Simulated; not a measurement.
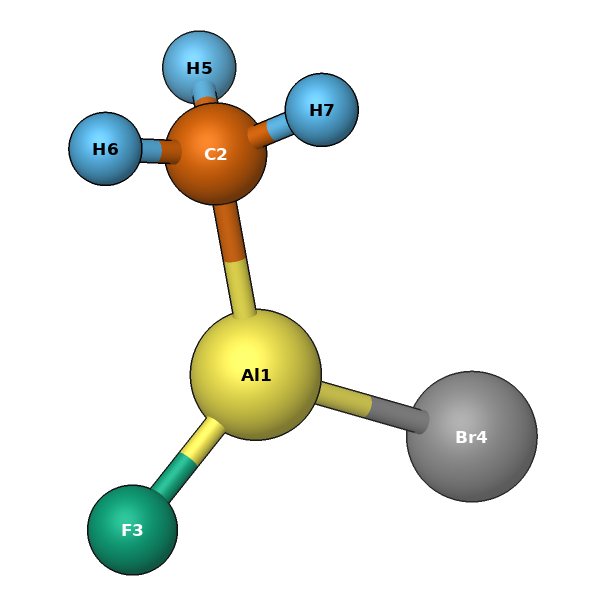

Atoms carry their numbers in the input. Computed geometry: PBE0-D4/def2-TZVP optimisation.

Give these bond angles: C2–Al1–F3, C2–Al1–Br4, F3–Al1–Br4, Al1–C2–H6, Al1–C2–H5, H5–C2–H7, H5–C2–H6.

```csv
angle,degrees
C2–Al1–F3,121.5
C2–Al1–Br4,122.6
F3–Al1–Br4,115.9
Al1–C2–H6,111.7
Al1–C2–H5,110.5
H5–C2–H7,106.9
H5–C2–H6,108.5
```

The PBE0-D4/def2-TZVP relaxation behind this (7 atoms in its input) took 46 s of wall time on 8 threads of Arm Neoverse V1. The host was shared, so the time is rough. The program was a development build.
